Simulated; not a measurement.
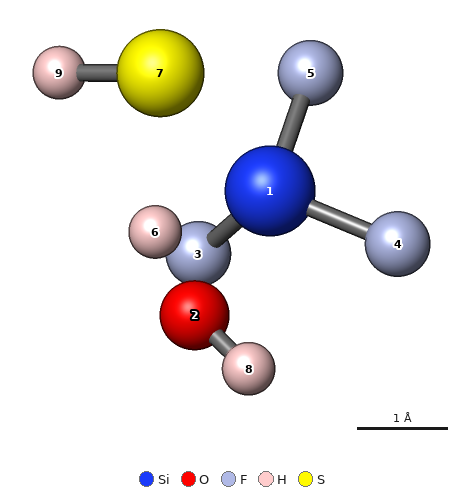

Fig. 1: The starting structure (ball-and-stick view, seen at a tilt; atoms are numbered from 1 in the order of the input). Bond lengths as drawn: F–Si 1.58 to 1.60 Å, H–O 0.96 Å and H–S 1.33 Å.

## Run report: SiH3SOF3, geometry relaxation

- system: SiH3SOF3
- method: RHF/def2-SVP

The input holds or restrains some coordinates. It belongs to a series of runs on one base structure; here: pulled along the bonds that form and break, towards end B. Figures and captions count atoms from 1; the log counts them from 0 in places.

**Log**
```
The last accepted step is kept in [file] (removed where the run ends without a failure and the disk answers)
Engine: dft, aarch64-unknown-linux-gnu
Functional definition: HF
  exchange = exact_x
  correlation = 0
1068 factors; integrals over basis functions are off by at most 4.5e-4 eV
mean field evaluation 1: about -28867.4289 eV, gradient 4.7e1 eV
mean field evaluation 2: about -28867.4637 eV, gradient 4.7e1 eV
mean field evaluation 4: about -28871.5643 eV, gradient 2.8e0 eV
mean field evaluation 8: about -28871.5996 eV, gradient 9.8e-2 eV
mean field -28871.59969703 eV, -1061.0117189928 hartree, gradient 1.3e-5 eV, S^2 0.000000; 0 other end points of the search recorded, 0 dependent functions left out
the calculation of the forces begins
reference -28871.59969703 eV, -1061.0117189928 hartree; 34, 34 occupied and 73, 73 virtual orbitals, 1068 factors
relax step   1: F+E_penalty+E_count = -28871.59969703 eV  Δ(F+E_penalty+E_count) = +0.000e0 eV  max|allowed force component| = 3.080e0 eV/Å  E_restraint = 29.73169970 eV  max|allowed force component, restraints' pulls added| = 2.400e1 eV/Å  Δτ_max = 0.0000 Å  (36 SCF iters, accepted)
  distance Si 0 - S 6 = 2.5211 Å
  distance H 5 - O 1 = 1.2726 Å
  distance Si 0 - O 1 = 2.0663 Å
  distance H 5 - S 6 = 1.7924 Å
these checks for a lower state are left out or cut short: starts, cluster_reference, orbital_swaps, neighbouring_geometries, increment
1068 factors; integrals over basis functions are off by at most 4.2e-4 eV
mean field evaluation 16: about -28872.2487 eV, gradient 4.4e-1 eV
mean field -28872.24909873 eV, -1061.0355840651 hartree, gradient 3.2e-5 eV, S^2 0.000000; 0 other end points of the search recorded, 0 dependent functions left out
[... from here on the field's lines of each further geometry are left out, up to the last ...]
relax step   2: F+E_penalty+E_count = -28872.24909873 eV  Δ(F+E_penalty+E_count) = -6.494e-1 eV  max|allowed force component| = 4.033e0 eV/Å  E_restraint = 13.94177795 eV  max|allowed force component, restraints' pulls added| = 1.717e1 eV/Å  Δτ_max = 0.1948 Å  (40 SCF iters, accepted)
relax step   3: F+E_penalty+E_count = -28872.69904333 eV  Δ(F+E_penalty+E_count) = -4.499e-1 eV  max|allowed force component| = 4.565e0 eV/Å  E_restraint = 4.23928006 eV  max|allowed force component, restraints' pulls added| = 1.027e1 eV/Å  Δτ_max = 0.1947 Å  (40 SCF iters, accepted)
relax step   4: F+E_penalty+E_count = -28873.14100839 eV  Δ(F+E_penalty+E_count) = -4.420e-1 eV  max|allowed force component| = 3.120e0 eV/Å  E_restraint = 0.48875502 eV  max|allowed force component, restraints' pulls added| = 3.924e0 eV/Å  Δτ_max = 0.1944 Å  (34 SCF iters, accepted)
relax step   5: F+E_penalty+E_count = -28873.61570565 eV  Δ(F+E_penalty+E_count) = -4.747e-1 eV  max|allowed force component| = 1.607e0 eV/Å  E_restraint = 0.00499299 eV  max|allowed force component, restraints' pulls added| = 1.691e0 eV/Å  Δτ_max = 0.1945 Å  (33 SCF iters, accepted)
relax step   6: F+E_penalty+E_count = -28873.72370124 eV  Δ(F+E_penalty+E_count) = -1.080e-1 eV  max|allowed force component| = 6.349e-1 eV/Å  E_restraint = 0.00595390 eV  max|allowed force component, restraints' pulls added| = 2.845e-1 eV/Å  Δτ_max = 0.2000 Å  (32 SCF iters, accepted)
relax step   7: F+E_penalty+E_count = -28873.74434479 eV  Δ(F+E_penalty+E_count) = -2.064e-2 eV  max|allowed force component| = 4.950e-1 eV/Å  E_restraint = 0.00935871 eV  max|allowed force component, restraints' pulls added| = 1.814e-1 eV/Å  Δτ_max = 0.0956 Å  (32 SCF iters, accepted)
relax step   8: F+E_penalty+E_count = -28873.74944521 eV  Δ(F+E_penalty+E_count) = -5.100e-3 eV  max|allowed force component| = 7.127e-1 eV/Å  E_restraint = 0.00838904 eV  max|allowed force component, restraints' pulls added| = 4.389e-1 eV/Å  Δτ_max = 0.1978 Å  (33 SCF iters, accepted)
relax step   9: F+E_penalty+E_count = -28873.76541484 eV  Δ(F+E_penalty+E_count) = -1.597e-2 eV  max|allowed force component| = 5.415e-1 eV/Å  E_restraint = 0.00958847 eV  max|allowed force component, restraints' pulls added| = 1.647e-1 eV/Å  Δτ_max = 0.1754 Å  (31 SCF iters, accepted)
relax step  10: F+E_penalty+E_count = -28873.76837892 eV  Δ(F+E_penalty+E_count) = -2.964e-3 eV  max|allowed force component| = 5.644e-1 eV/Å  E_restraint = 0.00962128 eV  max|allowed force component, restraints' pulls added| = 1.841e-1 eV/Å  Δτ_max = 0.0360 Å  (34 SCF iters, accepted)
relax step  11: F+E_penalty+E_count = -28873.76857007 eV  Δ(F+E_penalty+E_count) = -1.912e-4 eV  max|allowed force component| = 7.305e-1 eV/Å  E_restraint = 0.00858775 eV  max|allowed force component, restraints' pulls added| = 5.018e-1 eV/Å  Δτ_max = 0.1965 Å  (34 SCF iters, accepted)
the calculation of the forces begins
reference -28873.78139916 eV, -1061.0918950672 hartree; 34, 34 occupied and 73, 73 virtual orbitals, 1068 factors
relax step  12: F+E_penalty+E_count = -28873.78139916 eV  Δ(F+E_penalty+E_count) = -1.283e-2 eV  max|allowed force component| = 5.020e-1 eV/Å  E_restraint = 0.01227057 eV  max|allowed force component, restraints' pulls added| = 9.385e-2 eV/Å  Δτ_max = 0.0846 Å  (33 SCF iters, accepted)
  distance Si 0 - S 6 = 2.1378 Å
  distance H 5 - O 1 = 0.9551 Å
  distance Si 0 - O 1 = 3.0719 Å
  distance H 5 - S 6 = 2.6700 Å
1068 factors; integrals over basis functions are off by at most 5.0e-4 eV
mean field evaluation 96: about -28872.5684 eV, gradient 2.8e1 eV
```

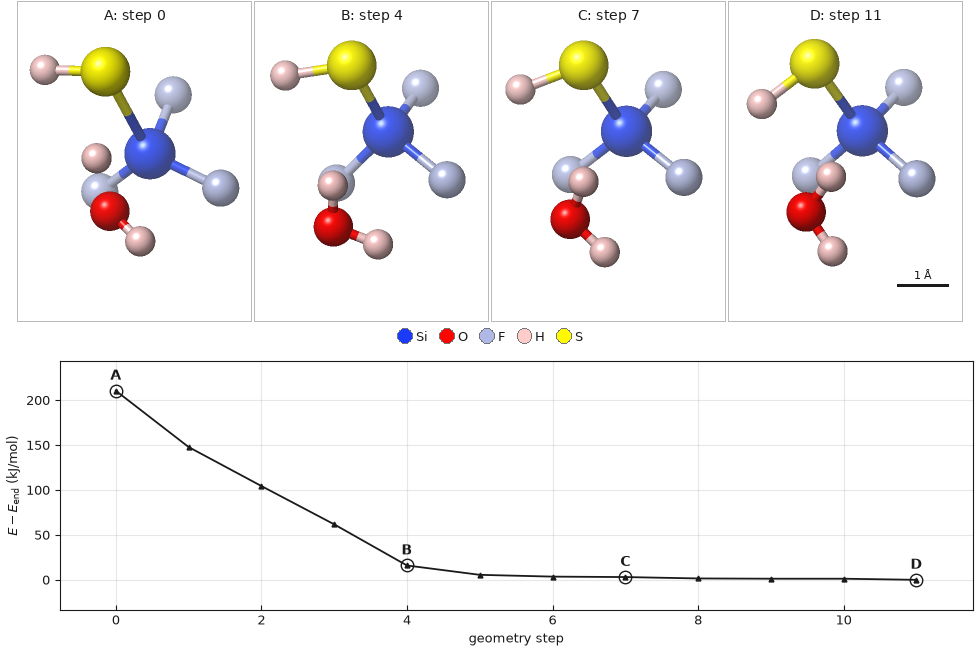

Fig. 2: Frames of the restrained relaxation (ball-and-stick view, seen at a tilt) above the curves, on which the letters mark them (the first geometry is step 0 here and step 1 in the log).

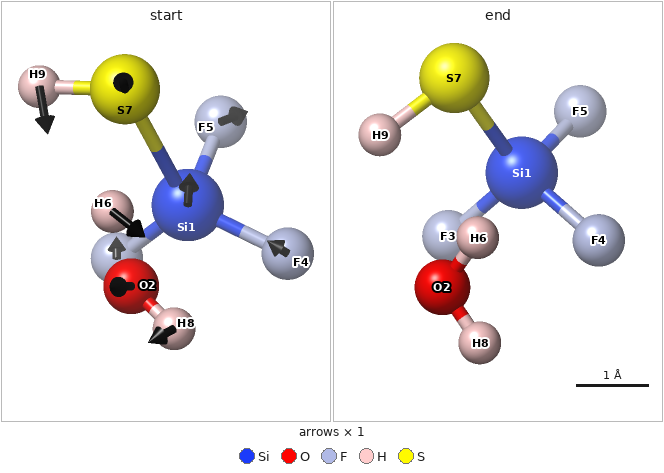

Fig. 3: Before (left) and after (right) the restrained relaxation, at one scale (ball-and-stick view, seen at a tilt). The black arrows give the displacements, at true length. The atom that moves furthest after the best rigid fit is H9 (0.71 Å). By element the largest moves are H 0.71 Å, S 0.64 Å, O 0.63 Å, F 0.54 Å, Si 0.54 Å. Among the contacts that change: Si1–S7 2.521 → 2.138 Å, O2–H6 1.273 → 0.955 Å, O2–H8 0.959 → 0.945 Å, Si1–F5 1.596 → 1.585 Å. New bonds form: O2–H6 (1.27 → 0.96 Å). Among the angles that change: F5–Si1–S7 92.8° → 108.5°, F3–Si1–F5 98.6° → 108.2°, F3–Si1–F4 117.5° → 108.6°. After 11 geometry steps the energy has fallen by 210.5 kJ/mol. Largest force component: 3.1 eV/Å at the start, 0.5 eV/Å at the end. (Atoms are counted from 1 in the order of the input.)

```
mean field -28873.78139916 eV, -1061.0918950672 hartree, gradient 3.1e-5 eV, S^2 0.000000; 1 other end points of the search recorded, 0 dependent functions left out
the calculation of the forces begins
reference -28873.78139916 eV, -1061.0918950672 hartree; 34, 34 occupied and 73, 73 virtual orbitals, 1068 factors
Total energy: -28873.78139916 eV, -1061.0918950672 hartree
Atom 0 at    -0.980142    -0.590258    -0.476353 Å, force     0.169361    -0.141236     0.501959 eV/Å
Atom 1 at     1.468779     1.132342     0.210750 Å, force    -0.229208    -0.000546     0.422629 eV/Å
Atom 2 at    -0.078398    -0.972738    -1.714346 Å, force    -0.002757     0.005389     0.019813 eV/Å
Atom 3 at    -1.282338     0.966221    -0.532901 Å, force     0.030213    -0.004566     0.003036 eV/Å
Atom 4 at    -2.396388    -1.275982    -0.664250 Å, force     0.063711    -0.046265     0.035090 eV/Å
Atom 5 at     0.950919     1.160128     1.012739 Å, force     0.375200     0.242026    -0.426966 eV/Å
Atom 6 at    -0.153043    -1.242440     1.384002 Å, force    -0.420124    -0.074754    -0.493250 eV/Å
Atom 7 at     1.355552     1.977471    -0.197622 Å, force    -0.003017     0.022481    -0.027073 eV/Å
Atom 8 at     1.115059    -1.154844     0.977882 Å, force     0.016622    -0.002529    -0.035239 eV/Å
Dipole moment:     0.213551     0.313930     0.268372 e Å
```

**Trajectory as extended XYZ (Å, eV, eV/Å), 12 frames, from step=1 to step=12**
```
9
Properties=species:S:1:pos:R:3:forces:R:3 step=1 energy=-28871.59970
Si   -0.6715   -0.1506   -0.5693    1.5415   0.0973   1.5945
O     0.9948    0.9983   -0.1532   -1.0348  -1.6030   2.8815
F     0.0972   -0.6648   -1.8551    0.1377   0.0289   0.0434
F    -1.5062    1.1923   -0.7020    0.1108   0.1653   0.0966
F    -1.8648   -1.2111   -0.5661   -0.0225   0.0141   0.1274
H     1.0726    0.4920    1.0118   -0.5244   1.1652  -3.0802
S     0.1021   -0.8320    1.7314   -0.4521   0.9490  -1.5789
H     0.8716    1.9489   -0.1507    0.0544  -0.4648  -0.0141
H     0.9042   -1.7731    1.2531    0.1894  -0.3520  -0.0701
9
Properties=species:S:1:pos:R:3:forces:R:3 step=2 energy=-28872.24910
Si   -0.7413   -0.2335   -0.5318    2.3382   0.5121   1.3523
O     1.1481    1.0721   -0.0889   -0.5930  -3.0520   3.1584
F     0.0874   -0.6695   -1.8348   -0.2205   0.4422   0.8975
F    -1.5024    1.1734   -0.6913    0.8543  -0.5631   0.3116
F    -1.9075   -1.2455   -0.5692   -1.8305  -1.2713  -0.2813
H     1.1625    0.6345    0.9141    0.0367   2.7470  -4.0325
S    -0.0261   -0.9250    1.6955   -0.5904   0.6938  -1.9677
H     0.8738    1.9704   -0.1465    0.0588   0.5476   0.6372
H     0.9054   -1.7769    1.2528   -0.0535  -0.0564  -0.0756
9
Properties=species:S:1:pos:R:3:forces:R:3 step=3 energy=-28872.69904
Si   -0.8284   -0.3394   -0.4869    4.5653   3.0096   0.2123
O     1.3074    1.1424   -0.0270   -0.2340   0.2214  -1.9649
F     0.0770   -0.6627   -1.8072   -0.8369   0.3923   1.8090
F    -1.4822    1.1498   -0.6803    1.1015  -1.5934   0.6429
F    -1.9698   -1.2896   -0.5831   -4.2790  -3.0842  -0.7355
H     1.2587    0.7812    0.8294   -0.0943   0.5209   1.2076
S    -0.1382   -0.9935    1.6351   -0.0894   0.5331  -1.8455
H     0.8736    1.9852   -0.1316    0.2879  -0.3466   0.7270
H     0.9019   -1.7736    1.2514   -0.4210   0.3469  -0.0528
9
Properties=species:S:1:pos:R:3:forces:R:3 step=4 energy=-28873.14101
Si   -0.8856   -0.4213   -0.4552    3.1198   2.3506  -0.6839
O     1.4680    1.2516   -0.0175   -0.4068   0.8681  -1.4307
F     0.0572   -0.6628   -1.7567   -0.7640   0.0364   1.6806
F    -1.4488    1.1017   -0.6495    0.7848  -1.6108   0.7881
F    -2.0701   -1.3506   -0.6170   -2.9949  -1.8778  -0.7532
H     1.3448    0.8768    0.8243   -0.1788   0.1166   1.0711
S    -0.2231   -1.0357    1.5574    0.3768   0.3535  -0.9605
H     0.8710    1.9980   -0.1291    0.6286  -0.6949   0.4436
H     0.8867   -1.7578    1.2433   -0.5655   0.4584  -0.1551
9
Properties=species:S:1:pos:R:3:forces:R:3 step=5 energy=-28873.61571
Si   -0.9305   -0.5333   -0.4437    0.9248   1.6069  -0.3048
O     1.5023    1.2937   -0.0314   -0.2964   0.0928   0.5153
F     0.0687   -0.7394   -1.6726   -0.4471  -0.3747   0.8352
F    -1.3441    1.0300   -0.5192    0.0457  -1.1813   0.2899
F    -2.2201   -1.3747   -0.7384   -0.4937  -0.2477  -0.1801
H     1.3899    0.9916    0.8699    0.0990   0.4878  -0.6081
S    -0.2395   -1.0102    1.5334    0.2666  -0.2690  -0.7649
H     0.9111    2.0355   -0.1367    0.3232  -0.3731   0.1353
H     0.8624   -1.6932    1.1387   -0.4222   0.2583   0.0821
9
Properties=species:S:1:pos:R:3:forces:R:3 step=6 energy=-28873.72370
Si   -0.9253   -0.5399   -0.4565    0.4213  -0.0778   0.5227
O     1.4667    1.3226    0.0251   -0.1691   0.0558   0.5469
F     0.0477   -0.9353   -1.6379   -0.1163  -0.0367   0.1936
F    -1.2349    1.0149   -0.5148   -0.2569  -0.1740  -0.0551
F    -2.2943   -1.2958   -0.7074   -0.0108   0.1442  -0.0908
H     1.2438    1.1043    0.9307    0.2215   0.3347  -0.6349
S    -0.1901   -1.0774    1.4885   -0.2832   0.0069  -0.5063
H     0.9966    2.1266   -0.1665    0.1482  -0.2610   0.0866
H     0.8899   -1.7201    1.0386    0.0454   0.0080  -0.0627
9
Properties=species:S:1:pos:R:3:forces:R:3 step=7 energy=-28873.74434
Si   -0.9300   -0.5398   -0.4440    0.1737  -0.1608   0.4777
O     1.4803    1.2965    0.0480   -0.0408  -0.2091   0.3702
F     0.0495   -0.9207   -1.6220   -0.0313  -0.0040   0.1161
F    -1.2866    1.0037   -0.4926   -0.0684  -0.0626  -0.0324
F    -2.2925   -1.3006   -0.7212    0.0080   0.0664  -0.0318
H     1.1758    1.1284    0.9349    0.2261   0.2376  -0.3436
S    -0.1885   -1.0950    1.4887   -0.2970   0.0210  -0.4950
H     1.0833    2.1147   -0.2050   -0.0446   0.1083  -0.0254
H     0.9086   -1.6873    1.0130    0.0743   0.0032  -0.0359
9
Properties=species:S:1:pos:R:3:forces:R:3 step=8 energy=-28873.74945
Si   -0.9733   -0.5476   -0.4535    0.2162  -0.2709   0.5506
O     1.4766    1.2153    0.0899   -0.3692   0.3592   0.5312
F     0.0217   -0.9371   -1.6126    0.0196   0.0714  -0.0584
F    -1.3665    0.9844   -0.5104    0.0572   0.0573  -0.0548
F    -2.3293   -1.3141   -0.7486    0.0193  -0.0031   0.0740
H     1.1792    1.1430    0.9990    0.3079   0.2039  -0.7127
S    -0.1913   -1.1015    1.4621   -0.0169  -0.2135  -0.5544
H     1.1824    2.0733   -0.2036    0.1562  -0.3835   0.1267
H     1.0004   -1.5158    0.9775   -0.3904   0.1792   0.0978
9
Properties=species:S:1:pos:R:3:forces:R:3 step=9 energy=-28873.76542
Si   -0.9888   -0.5737   -0.4542    0.2764  -0.0363   0.5415
O     1.4628    1.1859    0.1170   -0.1896  -0.0432   0.4674
F    -0.0068   -0.9202   -1.6384   -0.0105  -0.0086  -0.0280
F    -1.3746    0.9631   -0.4888    0.0091  -0.0228  -0.0443
F    -2.3494   -1.3346   -0.7309   -0.0077  -0.0496   0.0442
H     1.0527    1.1668    0.9794    0.3187   0.2124  -0.4720
S    -0.1858   -1.1507    1.4453   -0.4941  -0.0720  -0.4159
H     1.3578    2.0702   -0.2010   -0.0204  -0.0018  -0.0080
H     1.0322   -1.4069    0.9714    0.1180   0.0218  -0.0848
9
Properties=species:S:1:pos:R:3:forces:R:3 step=10 energy=-28873.76838
Si   -0.9896   -0.5739   -0.4569    0.2549  -0.0768   0.5644
O     1.4651    1.1780    0.1238   -0.1821  -0.0544   0.4603
F    -0.0115   -0.9270   -1.6424   -0.0043   0.0045  -0.0284
F    -1.3711    0.9634   -0.4961    0.0120  -0.0027  -0.0519
F    -2.3526   -1.3330   -0.7271   -0.0093  -0.0411   0.0405
H     1.0622    1.1594    0.9895    0.3044   0.2142  -0.4630
S    -0.1869   -1.1547    1.4416   -0.5099  -0.0676  -0.4334
H     1.3479    2.0594   -0.1975   -0.0170   0.0149  -0.0156
H     1.0366   -1.3717    0.9650    0.1514   0.0089  -0.0730
9
Properties=species:S:1:pos:R:3:forces:R:3 step=11 energy=-28873.76857
Si   -1.0013   -0.5780   -0.4697    0.2616  -0.2720   0.6178
O     1.4720    1.1212    0.1881   -0.3917   0.3832   0.4832
F    -0.0514   -0.9370   -1.6779   -0.0221   0.0484  -0.0239
F    -1.3663    0.9629   -0.5231    0.0446   0.0118  -0.0269
F    -2.3751   -1.3339   -0.6928   -0.0163   0.0058   0.0021
H     1.0000    1.1637    1.0235    0.4866   0.2360  -0.7165
S    -0.1788   -1.2025    1.4060    0.1286  -0.0361  -0.7305
H     1.4059    1.9888   -0.1996    0.0105  -0.3591   0.1887
H     1.0952   -1.1852    0.9454   -0.5018  -0.0179   0.2061
9
Properties=species:S:1:pos:R:3:forces:R:3 step=12 energy=-28873.78140
Si   -0.9801   -0.5903   -0.4764    0.1694  -0.1412   0.5020
O     1.4688    1.1323    0.2107   -0.2292  -0.0005   0.4226
F    -0.0784   -0.9727   -1.7143   -0.0028   0.0054   0.0198
F    -1.2823    0.9662   -0.5329    0.0302  -0.0046   0.0030
F    -2.3964   -1.2760   -0.6643    0.0637  -0.0463   0.0351
H     0.9509    1.1601    1.0127    0.3752   0.2420  -0.4270
S    -0.1530   -1.2424    1.3840   -0.4201  -0.0748  -0.4933
H     1.3556    1.9775   -0.1976   -0.0030   0.0225  -0.0271
H     1.1151   -1.1548    0.9779    0.0166  -0.0025  -0.0352
```

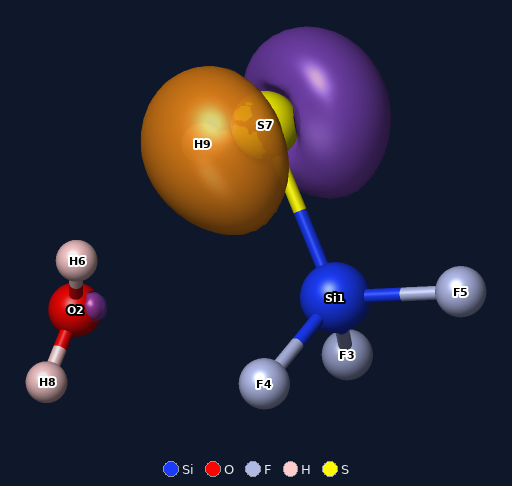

Fig. 4: The HOMO at ±0.2 Å⁻³ᐟ² (orange and purple are the two phases), seen at a tilt. Its energy is −11.35 eV.

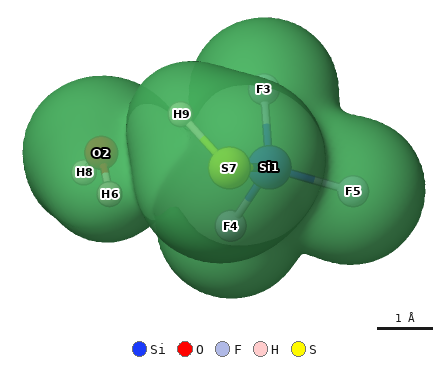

Fig. 5: Isosurface of the electron density at 0.04 e/Å³ (green), seen from the side. At this value the surface is in one piece. On the grid the lowest density along these lines, outside the cores, is 0.06 e/Å³ (Si···O, 3.07 Å), 0.94 e/Å³ (Si–F, 1.58 Å), 0.7 e/Å³ (Si–S, 2.14 Å) and 2.5 e/Å³ (O–H, 0.95 Å).

The run was set up as follows.

**Input**
```yaml
crystal:
  periodic: [false, false, false]
  atoms:
    - { symbol: Si, position_ang: [-0.6715, -0.1506, -0.5693] }
    - { symbol: O, position_ang: [0.9948, 0.9983, -0.1532] }
    - { symbol: F, position_ang: [0.0972, -0.6648, -1.8551] }
    - { symbol: F, position_ang: [-1.5062, 1.1923, -0.702] }
    - { symbol: F, position_ang: [-1.8648, -1.2111, -0.5661] }
    - { symbol: H, position_ang: [1.0726, 0.492, 1.0118] }
    - { symbol: S, position_ang: [0.1021, -0.832, 1.7314] }
    - { symbol: H, position_ang: [0.8716, 1.9489, -0.1507] }
    - { symbol: H, position_ang: [0.9042, -1.7731, 1.2531] }
basis:
  gaussian: { orbitals: def2-SVP }
hamiltonian:
  xc: hf
relax:
  f_tol: 0.15
  max_steps: 25
  restrain:
    - { distance: [0, 6], at: 2.16, k: 30.0 }
    - { distance: [5, 1], at: 0.97, k: 30.0 }
    - { distance: [0, 1], at: 3.07, k: 30.0 }
    - { distance: [5, 6], at: 2.66, k: 30.0 }
output:
  orbitals: {}
```

Command:
```bash
dft run input.yaml --threads 2 --pin off --max-ram 3072MiB --backend cpu --events-out ev --progress --plain --runs-dir out
```

**Key numbers**

- outcome: converged under the restraints of the input
- total energy: −28873.7814 eV
- mean-field energy: −28873.7814 eV
- largest force (length of the vector) at the end, held atoms and coordinates included: 0.652 eV/Å
- hardware: 2 threads of Arm Neoverse N1, 98 GiB of memory available, shared host
- wall time: 35 s (CPU time 66 s)
- peak memory: 0.23 GiB
